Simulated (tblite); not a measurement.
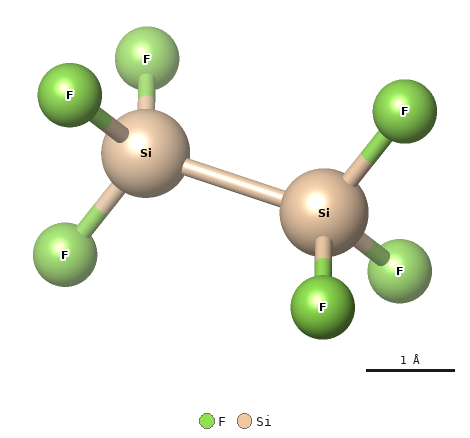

**Figure 1.** The starting structure (ball-and-stick view, seen at a tilt). Bond lengths as drawn: F–Si 1.58 Å and Si–Si 2.25 Å.

# Run report: Si₂F₆, molecular dynamics

The run: molecular dynamics of Si₂F₆. Method and program: GFN2-xTB Langevin dynamics, gas phase (tblite 0.8.0).

### Output
```
t/fs     T/K   E - E0/eV
     0.0    320.3    -0.0000
   525.0    689.8     0.4953
  1050.0    546.3     0.9152
  1575.0    539.4     0.6753
  2100.0    730.3     0.5591
  2625.0    552.8     0.2682
  3150.0    892.7     0.4859
  3675.0    426.4     0.5958
  4200.0    714.0     0.1982
  4725.0    459.6     0.3677
  5250.0    557.1     0.3030
  5775.0    536.1     0.4734
  6300.0    507.5     0.7676
  6825.0    658.1     0.4915
  7350.0    659.0     0.6830
  7875.0    795.4     0.7086
  8400.0    559.7     0.3545
  8925.0    765.1     0.4207
  9450.0    322.4     0.5118
  9975.0    776.0     0.4158
 10500.0    253.8     0.4123
 11025.0    706.7     0.6067
 11550.0   1153.6     0.4656
 12075.0    851.7     0.5903
 12600.0    661.7     0.3305
```

### Trajectory as extended XYZ (Å, eV, eV/Å), 25 frames, from step=0 to step=8400
```
8
Properties=species:S:1:pos:R:3:forces:R:3 step=0 time_fs=0.0 energy=-877.07853 temperature=320.3
F    -1.6139    1.0922   -1.2086    0.0010   0.0010   0.0000
Si   -1.1132    0.0824   -0.0974    0.0000  -0.0020   0.0000
F    -1.8327   -1.2809   -0.4569   -0.0020   0.0000   0.0000
F    -1.8354    0.5679    1.2247    0.0010   0.0000   0.0000
Si    1.1222   -0.0724    0.0730    0.0000   0.0010   0.0000
F     1.8437    1.2906    0.4295    0.0000   0.0010   0.0000
F     1.6220   -1.0808    1.1859    0.0000   0.0000   0.0000
F     1.8434   -0.5615   -1.2484    0.0000   0.0000   0.0000
8
Properties=species:S:1:pos:R:3:forces:R:3 step=350 time_fs=525.0 energy=-876.58321 temperature=689.8
F     0.9064    0.1854   -2.2193   -1.1510   0.1930   0.8150
Si   -0.1674    0.3050   -1.0013    1.1590  -0.2740  -0.6650
F    -1.5887   -0.2422   -1.3691   -0.4560  -0.0550  -0.5010
F    -0.3650    1.8446   -0.7835   -0.0390   0.4220  -0.0680
Si    0.6041   -0.8720    0.7206   -0.0890  -0.6320   1.4760
F    -0.1501   -0.5460    2.2135    1.4030  -0.6780  -2.2710
F     0.5551   -2.4664    0.3979   -0.0460   1.2310   0.6220
F     2.1987   -0.6377    0.6635   -0.7810  -0.2080   0.5930
8
Properties=species:S:1:pos:R:3:forces:R:3 step=700 time_fs=1050.0 energy=-876.16331 temperature=546.3
F    -1.2255   -0.1124    0.1988    1.0290   0.4450   0.0850
Si    0.2470    0.4416    0.5607    1.4600   1.3630   0.1220
F     0.0457    1.8452    1.3868   -0.1450  -1.4410  -0.7670
F     1.1045    1.1715   -0.6893   -1.3800  -1.2880   1.4330
Si    1.7133   -0.9054    1.8766    0.1950   3.6050  -0.4820
F     1.2350   -0.6519    3.3688   -0.3210  -0.8520   0.1610
F     2.3275   -2.1110    1.1054    0.0590  -1.1250  -0.1020
F     3.0980   -0.0725    2.1301   -0.8960  -0.7070  -0.4510
8
Properties=species:S:1:pos:R:3:forces:R:3 step=1050 time_fs=1575.0 energy=-876.40325 temperature=539.4
F     0.5022   -1.9656    2.5832   -0.0080  -0.5280   0.4650
Si    1.2162   -1.2267    1.3839   -1.0450   0.7650   1.6820
F    -0.1069   -0.4965    0.9315    0.1060   0.4120  -0.7210
F     1.7120   -2.3700    0.4796    0.3040  -1.0850  -1.2620
Si    2.9485   -0.1581    2.2687    2.3610  -2.3040   1.3830
F     3.6522   -0.5718    3.7428   -1.1040  -0.2670  -1.7690
F     4.1646   -0.4929    1.2699   -0.3100   0.2640   0.2810
F     3.0770    1.3140    2.6534   -0.3040   2.7440  -0.0590
8
Properties=species:S:1:pos:R:3:forces:R:3 step=1400 time_fs=2100.0 energy=-876.51946 temperature=730.3
F    -0.3598   -1.3878    0.7488    0.0240   0.6500  -0.0440
Si    0.7092   -0.2067    0.7866    2.3570  -0.0410  -1.5400
F     0.2448    1.3080    1.0157   -0.2290  -0.7900  -0.1160
F     1.2794   -0.1000   -0.8020   -1.0430  -0.1760   2.1760
Si    2.5612   -0.7317    2.1406   -0.0430  -0.4230  -2.7520
F     1.9898   -0.6956    3.5833    0.0250  -0.2390   1.3190
F     3.3613   -2.1035    1.7064   -0.8650   1.5320   0.7600
F     3.6689    0.4113    2.0561   -0.2250  -0.5140   0.1980
8
Properties=species:S:1:pos:R:3:forces:R:3 step=1750 time_fs=2625.0 energy=-876.81037 temperature=552.8
F    -0.2851   -1.9531   -0.9841   -0.2710  -0.4300  -0.6250
Si    0.2293   -0.8611    0.0066    1.0220   0.1080   1.1510
F    -1.0690   -0.4222    0.7844   -0.2560   0.0050   0.2910
F     0.5217    0.4529   -0.8137    0.2210   0.0840  -0.1970
Si    1.9155   -1.8144    1.2844    0.6800   1.7860  -1.5660
F     1.7329   -1.9192    2.8314    0.0350   0.1660   0.7020
F     1.8654   -3.2955    0.8252    0.1700  -1.4300  -0.2630
F     3.4652   -1.3918    0.9313   -1.6010  -0.2890   0.5080
8
Properties=species:S:1:pos:R:3:forces:R:3 step=2100 time_fs=3150.0 energy=-876.59259 temperature=892.7
F     0.3352   -0.5297   -1.8773    0.2880  -0.4450  -1.0350
Si    0.0355   -0.4919   -0.3558    0.0790   0.1460   2.2490
F    -1.5444   -0.5239   -0.2501   -0.1540   0.0560  -0.0990
F     0.4908    1.0184   -0.0744   -0.2180  -0.5610   0.0810
Si    0.8199   -1.9058    1.3651    2.5900   0.9240  -1.0360
F     0.2999   -2.1053    2.8420   -0.3300  -0.0890  -0.2260
F     1.3664   -3.3204    0.8055   -0.6400   0.7010   0.3890
F     2.2962   -1.2099    1.7183   -1.6140  -0.7320  -0.3240
8
Properties=species:S:1:pos:R:3:forces:R:3 step=2450 time_fs=3675.0 energy=-876.48270 temperature=426.4
F     2.1219   -1.6051   -0.6604   -2.0840   0.7290  -0.1670
Si    0.4847   -1.2982   -0.7685    1.1570   0.5180  -0.6590
F     0.2018   -2.3127   -1.9464   -0.2010   0.1080   0.0980
F    -0.0781    0.1397   -1.3155    0.8830  -1.1010  -0.0050
Si   -0.5051   -1.2897    1.2308   -0.0540  -0.8110   2.1320
F    -1.5799   -0.2015    1.7378    0.6770  -0.7040  -0.5100
F    -1.0457   -2.6653    1.9292    0.3410   1.2160  -0.8670
F     0.8128   -1.0237    2.1238   -0.7180   0.0460  -0.0210
8
Properties=species:S:1:pos:R:3:forces:R:3 step=2800 time_fs=4200.0 energy=-876.88036 temperature=714.0
F     1.3516   -2.7014   -0.5554    0.1800  -0.4100  -0.0590
Si   -0.0116   -1.9214   -0.5849   -0.0650   1.1580   0.4940
F    -0.6982   -1.9561   -1.9930   -0.1770  -0.3810  -0.8190
F     0.5203   -0.4145   -0.6481   -0.0380  -0.2140   0.1970
Si   -1.5819   -2.2394    0.9945    1.9520  -0.0170   0.5430
F    -1.4181   -1.1086    2.1059   -0.4210  -0.3320  -0.2080
F    -3.0004   -2.4238    0.4062   -1.3520   0.0960  -0.2780
F    -1.3649   -3.6145    1.7569   -0.0790   0.1010   0.1300
8
Properties=species:S:1:pos:R:3:forces:R:3 step=3150 time_fs=4725.0 energy=-876.71083 temperature=459.6
F     0.3792   -3.8503   -0.2070    0.2250   0.6280   0.3450
Si   -0.7545   -2.7335   -0.3781    0.5750  -0.6910  -1.3510
F    -1.6402   -3.7263   -1.2500   -0.4940   0.3590  -0.1830
F    -0.1893   -1.6415   -1.4205   -0.3080  -0.5610   0.6980
Si   -1.7924   -2.0555    1.4665    0.9810   2.7120  -2.0400
F    -3.1765   -1.3015    1.3294    0.0500   0.4300  -0.2820
F    -2.2611   -3.1244    2.4073   -0.9920  -3.1520   2.6050
F    -0.7440   -1.2057    2.2906   -0.0370   0.2750   0.2060
8
Properties=species:S:1:pos:R:3:forces:R:3 step=3500 time_fs=5250.0 energy=-876.77548 temperature=557.1
F     0.3847   -3.6107   -0.2281    1.0340  -0.7560   0.0150
Si   -0.9397   -2.8367   -0.4265   -0.6070   1.6560  -0.5810
F    -1.9533   -3.7156   -1.2425   -0.0470  -0.2820  -0.2290
F    -0.5743   -1.5866   -1.3614    0.0430  -0.5900  -0.0720
Si   -1.7761   -1.8496    1.3717   -1.1310  -0.8240   1.3680
F    -3.1933   -1.1226    1.1101    0.6970  -0.5870   0.2980
F    -1.9105   -3.0984    2.4626   -0.0430   1.6440  -0.8740
F    -1.0185   -0.6359    2.0492    0.0550  -0.2600   0.0740
8
Properties=species:S:1:pos:R:3:forces:R:3 step=3850 time_fs=5775.0 energy=-876.60513 temperature=536.1
F     1.3072   -3.4200   -0.3576    0.9560  -0.5950   0.2830
Si    0.0677   -2.8344   -1.0882   -2.3450   0.3080   0.1950
F    -0.8269   -3.9731   -1.8073    0.7430   0.6160   0.4590
F     0.6699   -2.0794   -2.3411   -0.0750   0.0940   0.1950
Si   -1.2527   -1.8980    0.6369   -1.3010  -1.1650  -0.6220
F    -1.8915   -0.4560    0.2327    0.5340  -1.2200   0.5580
F    -2.5078   -2.9483    1.0371    1.5500   1.5920  -0.6940
F    -0.5828   -1.9055    2.0796   -0.0620   0.3690  -0.3740
8
Properties=species:S:1:pos:R:3:forces:R:3 step=4200 time_fs=6300.0 energy=-876.31094 temperature=507.5
F    -0.3304   -4.6881   -0.6886   -0.9580   0.4140   0.2500
Si   -1.2468   -3.5513   -1.3706    0.7450   0.1910  -0.5080
F    -2.3722   -4.3516   -2.2251    0.8030   0.6280   0.7250
F    -0.0371   -3.2157   -2.4081   -1.1510   0.2330   0.3800
Si   -2.0500   -1.5650   -0.2826    2.7740  -0.5450   1.1830
F    -3.0248   -0.8866   -1.2903   -1.1200   0.2940  -0.2410
F    -2.2836   -1.7787    1.3445   -0.0360   0.3360  -2.0460
F    -0.9703   -0.3106   -0.2910   -1.0580  -1.5500   0.2560
8
Properties=species:S:1:pos:R:3:forces:R:3 step=4550 time_fs=6825.0 energy=-876.58698 temperature=658.1
F    -1.7835   -4.7664   -2.9030    0.6730   1.3730   0.1120
Si   -1.5433   -3.1681   -3.1890   -0.1500  -0.7970   1.8630
F    -2.3921   -3.2282   -4.4994   -0.1720   0.5580  -0.7560
F    -0.0272   -2.7254   -3.4422   -0.4060  -0.4870  -0.3050
Si   -2.1256   -1.7777   -1.4144   -2.6260  -0.4860  -0.4210
F    -3.6167   -2.0772   -0.6900    2.0500   0.3260  -1.0960
F    -1.2190   -1.7972   -0.1347    0.3420   0.1460   0.1840
F    -2.3746   -0.2884   -1.9667    0.2880  -0.6320   0.4180
8
Properties=species:S:1:pos:R:3:forces:R:3 step=4900 time_fs=7350.0 energy=-876.39549 temperature=659.0
F    -2.7253   -4.3443   -2.9334    0.0670   1.7240  -0.5050
Si   -2.6038   -2.8513   -3.6506   -0.4500  -3.1820  -0.0080
F    -3.7878   -3.1301   -4.7244    1.0530   0.5740   0.4830
F    -1.0840   -3.0493   -4.1062   -0.6260   0.4080  -0.2150
Si   -2.9250   -1.1364   -2.2900    0.0210  -0.0270   3.1000
F    -4.0551   -1.3164   -1.1007    1.2020  -0.0940  -1.3710
F    -1.6497   -0.5298   -1.5017    0.0690  -1.2700   0.1470
F    -3.1962    0.2995   -2.7658   -1.3380   1.8670  -1.6290
8
Properties=species:S:1:pos:R:3:forces:R:3 step=5250 time_fs=7875.0 energy=-876.36988 temperature=795.4
F    -5.7202   -3.1669   -3.3995   -1.7250  -0.4490   0.2240
Si   -4.2266   -2.8028   -3.2865    0.2050   0.7920  -2.2140
F    -4.1077   -2.0923   -4.7435    0.2900  -0.8670   0.6820
F    -3.5781   -4.1937   -3.0598    0.7140  -0.9850   0.0110
Si   -3.6123   -1.1702   -2.0034    1.5250   3.8720  -0.2440
F    -4.6230   -0.3588   -1.1377   -1.1570  -0.0480   0.9470
F    -2.3657   -1.1425   -1.0159   -0.0030  -0.3950  -0.2900
F    -3.3705    0.1945   -2.9799    0.1500  -1.9190   0.8840
8
Properties=species:S:1:pos:R:3:forces:R:3 step=5600 time_fs=8400.0 energy=-876.72402 temperature=559.7
F    -7.2309   -2.0255   -3.6650    0.2900   0.1870  -0.5910
Si   -6.1463   -2.7419   -2.7631    2.0800   1.2580  -1.7670
F    -5.5669   -4.0637   -3.4044   -0.1320  -0.1260  -0.2570
F    -7.1306   -3.1624   -1.6936   -1.9360  -1.2600   2.6070
Si   -4.4307   -1.5629   -1.8665    1.0200   0.7990  -1.1340
F    -4.9596   -0.9776   -0.5179   -0.2150   0.4220   0.7810
F    -3.1843   -2.4446   -1.4156   -0.2010   0.0870  -0.1410
F    -3.6805   -0.2708   -2.5555   -0.9060  -1.3670   0.5020
8
Properties=species:S:1:pos:R:3:forces:R:3 step=5950 time_fs=8925.0 energy=-876.65781 temperature=765.1
F    -6.5688   -3.1258   -3.7187   -0.0580   0.2450  -0.8470
Si   -6.5185   -3.0298   -2.1623   -2.0250  -0.3660   0.3540
F    -6.9659   -4.4983   -1.8029   -0.1240  -0.2970   0.2450
F    -7.7203   -2.1155   -1.6298    0.3790  -0.3210  -0.3410
Si   -4.6068   -2.4612   -1.3183    1.1240   1.8910   1.2050
F    -3.7935   -3.2210   -0.2042   -0.5340  -0.2430   1.2640
F    -3.4011   -2.6596   -2.2730    1.0410   0.2410  -1.8550
F    -4.6747   -0.8620   -1.0138    0.1970  -1.1500  -0.0240
8
Properties=species:S:1:pos:R:3:forces:R:3 step=6300 time_fs=9450.0 energy=-876.56671 temperature=322.4
F    -7.3657   -5.7831   -2.4042    0.3620   0.0380  -0.3060
Si   -6.9516   -5.0693   -1.0638   -2.5750  -2.0100   1.6640
F    -7.6007   -6.2180   -0.0053    1.1030   1.5150  -1.3450
F    -8.0182   -3.9258   -0.9018   -0.5460   0.4880  -0.1090
Si   -5.0601   -4.1947   -0.3870    2.2480   0.3250   0.5940
F    -4.4669   -5.1238    0.7643   -0.1150   0.2590  -0.0780
F    -4.0574   -4.4778   -1.5896    0.1550   0.2330  -0.0030
F    -4.6285   -2.7322    0.1320   -0.6310  -0.8490  -0.4170
8
Properties=species:S:1:pos:R:3:forces:R:3 step=6650 time_fs=9975.0 energy=-876.66271 temperature=776.0
F    -6.3020   -5.5828   -2.9102   -0.0160   0.0470  -0.4620
Si   -6.1273   -5.1191   -1.4244    2.1040   0.0920   1.2670
F    -5.3943   -6.4525   -0.8042   -0.9130   1.2060  -0.5070
F    -7.5834   -4.8411   -0.9262   -0.8890  -0.3450   0.1910
Si   -5.0417   -3.2265   -0.5675   -0.1110  -0.1950  -1.0770
F    -4.3964   -3.6596    0.8040    0.4640  -0.0070   0.1540
F    -3.9218   -2.5637   -1.5545   -1.0330  -0.5030   0.9990
F    -5.9960   -2.0791    0.0176    0.3950  -0.2950  -0.5660
8
Properties=species:S:1:pos:R:3:forces:R:3 step=7000 time_fs=10500.0 energy=-876.66618 temperature=253.8
F    -4.5456   -5.5546   -1.7778   -0.4100   0.4520   0.5830
Si   -5.6100   -5.5203   -0.5621    1.0950   0.0590  -0.4210
F    -5.7351   -7.0946   -0.5051   -0.2060  -0.1440   0.5990
F    -6.9864   -5.0501   -1.1574   -0.5930  -0.0220  -0.4710
Si   -5.3241   -3.8901    1.0111    0.4520  -2.7120   1.0940
F    -4.2908   -4.0035    2.2264   -0.1020  -0.0650  -0.6140
F    -5.0807   -2.6236    0.2006    0.6870   2.3360  -1.2260
F    -6.6114   -3.5448    1.8210   -0.9230   0.0970   0.4570
8
Properties=species:S:1:pos:R:3:forces:R:3 step=7350 time_fs=11025.0 energy=-876.47178 temperature=706.7
F    -3.6716   -4.9810   -1.2577   -2.0770  -0.7460   0.9400
Si   -5.1238   -5.4666   -0.5481    2.1670   1.8840   0.7930
F    -4.9585   -6.9903   -0.2048    0.0110  -0.3560  -0.1070
F    -6.1608   -5.3623   -1.7288   -0.0220  -0.0230   0.0590
Si   -5.4430   -4.2168    1.5113    1.8410  -1.0270  -0.1540
F    -6.4968   -4.9046    2.4722    0.2060  -0.1540   0.1460
F    -4.2272   -3.6497    2.5015   -1.6060  -0.8670  -1.4070
F    -6.2612   -2.9780    1.0623   -0.5210   1.2900  -0.2700
8
Properties=species:S:1:pos:R:3:forces:R:3 step=7700 time_fs=11550.0 energy=-876.61290 temperature=1153.6
F    -4.1225   -3.6936   -0.1093    0.4050  -0.1470   0.1440
Si   -4.2519   -4.9803    0.8157   -2.1730   0.3090  -0.7060
F    -3.1301   -6.0477    0.6580    0.8980  -0.2690   0.0530
F    -5.4067   -5.7511   -0.0189    0.4830   0.3490   0.4440
Si   -5.1186   -4.4375    2.8286    3.5170   2.2030   0.3990
F    -5.9606   -5.5390    3.4267   -1.8410  -2.7560   1.2160
F    -3.8448   -4.2830    3.8917   -1.2810  -0.1410  -1.1430
F    -6.0122   -3.2173    3.2790   -0.0080   0.4520  -0.4080
8
Properties=species:S:1:pos:R:3:forces:R:3 step=8050 time_fs=12075.0 energy=-876.48819 temperature=851.7
F    -4.6181   -2.4697    1.3040    0.2580  -1.5840   0.9930
Si   -4.2791   -3.6553    2.4024   -0.6710   0.4600   0.2070
F    -2.8113   -4.1677    2.0560   -0.5620   0.0640  -0.2150
F    -5.1943   -5.0270    2.3195    1.0210   1.7730  -0.0860
Si   -4.0730   -2.6283    4.4894   -2.1620  -1.5740  -0.1420
F    -3.4492   -3.7326    5.4292   -0.1300  -0.6360   0.3570
F    -2.9235   -1.6348    4.6190    1.9750   2.0650  -0.2440
F    -5.1516   -1.8986    5.4479    0.2710  -0.5670  -0.8710
8
Properties=species:S:1:pos:R:3:forces:R:3 step=8400 time_fs=12600.0 energy=-876.74801 temperature=661.7
F    -5.9122   -0.4331    4.6499    0.0400  -0.3730   0.3650
Si   -5.7795   -1.8968    4.0459    0.8770   0.3280  -1.1780
F    -5.7671   -1.4054    2.5036   -0.0800  -0.5820   0.6530
F    -7.1838   -2.5925    4.2854    0.2820   0.0420   0.0230
Si   -3.8184   -3.1004    4.4517    0.3300   1.0760   1.1110
F    -2.9510   -3.7867    3.2914   -0.6370   0.2910   0.6810
F    -2.7018   -2.1516    5.2117   -1.1610  -1.0260  -0.9170
F    -4.1808   -4.1243    5.6399    0.3490   0.2430  -0.7380
```

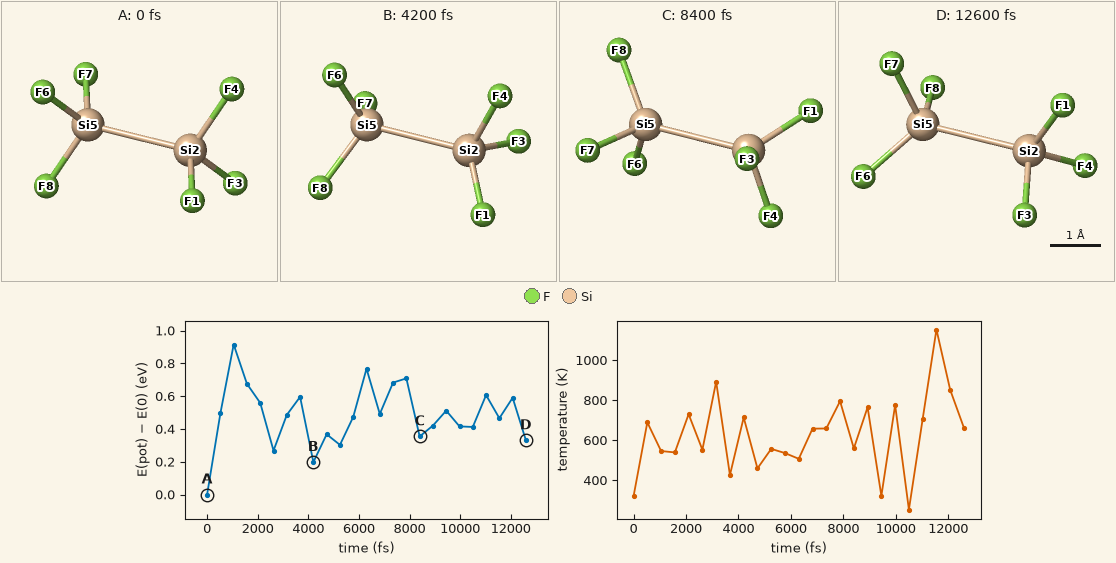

**Figure 2.** Frames of the molecular dynamics (ball-and-stick, seen at a tilt) above the curves, on which the letters mark them. The trajectory kept here has 25 frames over 12600 fs. The temperature starts at 320 K, ranges from 254 to 1154 K and averages 667 K over the second half. The potential energy ends 0.331 eV above its first value. After an unweighted best fit of the last frame on the first, the root-mean-square displacement is 1.62 Å.

This output came from the following input.

### The input
```
{"job": {"dt": 1.5, "steps": 8000, "equilibration": 400, "friction": 0.005, "h_mass": 4.0, "temperature": 600, "xc": "GFN2-xTB", "basis": "xTB", "kind": "md"}, "charge": 0, "multiplicity": 1}
F     -1.613851     1.092237    -1.208600
Si    -1.113158     0.082380    -0.097413
F     -1.832671    -1.280854    -0.456905
F     -1.835377     0.567897     1.224696
Si     1.122217    -0.072353     0.072955
F      1.843703     1.290575     0.429502
F      1.621966    -1.080754     1.185903
F      1.843400    -0.561478    -1.248399
```

The first line tells a small driver script what to run in tblite; the rest is the geometry in Å.

Run as:
```bash
OMP_NUM_THREADS=1 python <driver script> task.json out
```

### Key numbers

| quantity | value |
| --- | --- |
| outcome | finished |
| mean temperature over the second half | 667 K |
| trajectory | 25 frames kept, 12600 fs |
| hardware | 1 CPU thread, shared host |
| wall time | 42 s |
| peak memory | 0.46 GiB |

Hardware used: one thread of Intel Xeon Platinum 8581C. The machine was shared with other jobs.
